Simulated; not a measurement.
# A thicker film of BaF2 (110) from two thinner ones

In a field along its normal an insulating film takes a dipole p. Written as a length, p/(ε₀AE), it should grow by 1 − 1/ε for each ångström added.

How it was computed: unnamed code, plane waves with PAW datasets (the program's set soft_2), LDA; fluorite films relaxed at a bulk in-plane lattice constant near the measured one, then held in weak fields of both signs with a dipole correction (A is the cell's area, E the outer field).

| run | distance between the outer atoms (Å) | p/(ε₀AE) (Å) |
| --- | --- | --- |
| 4 units | 6.095 | 5.125 |
| 6 units | 10.254 | 7.596 |
| 9 units | 16.505 | ? |

**Question.** What value belongs in the row marked “?”, and how far can the other rows tell?

Two rows fix a line: slope = (7.596 − 5.125) / (10.254 − 6.095) = 0.5941, intercept 1.5040. That slope means ε = 1/(1 − 0.5941) = 2.46. At 16.505 it gives 0.5941 × 16.505 + 1.5040 = 11.310 Å, beyond the rows fitted. Rounding of the rows alone allows about ±0.003 Å there; two rows can't show whether the line holds.

The run itself gives 11.292 Å: a miss of −0.018 Å, or 0.2 % of the value. The length is met to within 1 %, though ε is more sensitive than the length: the two thickest films give ε = 2.45.

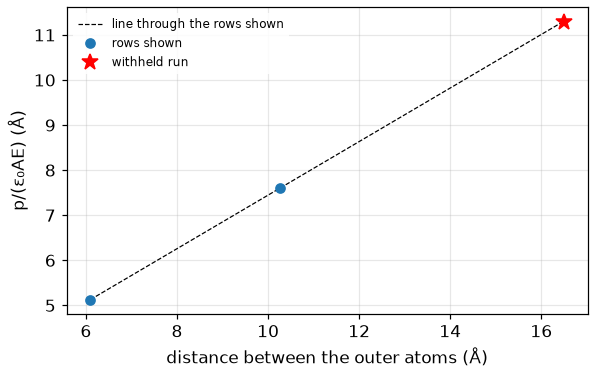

The fit and the withheld run.

Caveats: This is the electronic response alone. A unit is one step of the cut along the normal (a plane, a pair of planes or a cell), and the layers relax along it, away from their bulk spacing where the functional's lattice constant differs from the one held.

Wall times in the study that this comes from, which may hold more runs than are used here (LDA, BaF2, k-mesh 6×4×1, cutoff 420 eV), all on 4 threads of Arm Neoverse V1, shared host:

| run | atoms | runs | wall time |
| --- | --- | --- | --- |
| relaxation of atoms | 12 | 3 | 36 to 82 s each |
| SCF | 12 | 2 | 19 s each |
| relaxation of atoms | 18 | 1 | 3 min |
| SCF | 18 | 2 | 41 s each |
| relaxation of atoms and DOS | 27 | 1 | 8.1 min |
| SCF | 27 | 2 | 93 to 94 s each |
| relaxation of atoms | 27 | 2 | 3 to 3.1 min each |
